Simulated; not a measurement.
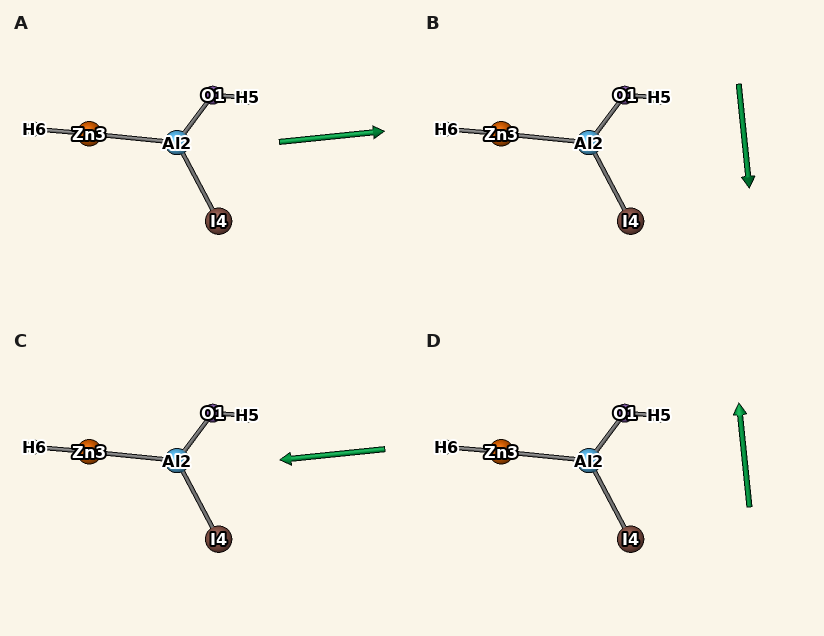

The same molecule four times, each with an arrow. Computed geometry: PBE0-D4/def2-TZVP optimisation. Level of theory: RKS PBE0-D4/def2-TZVP, core potentials on I.

Which arrow points along the dipole moment, from the negative to the positive end?

D. The dipole moment is 0.73 D; it points from the side of I4 to the side of O1, H5 (the outermost atoms at the two ends).

Timing: the PBE0-D4/def2-TZVP vibrational analysis behind this took 55 s of wall time on one NVIDIA H100 GPU, with 2 threads of AMD EPYC 7R13. Shared host and GPU; development build.
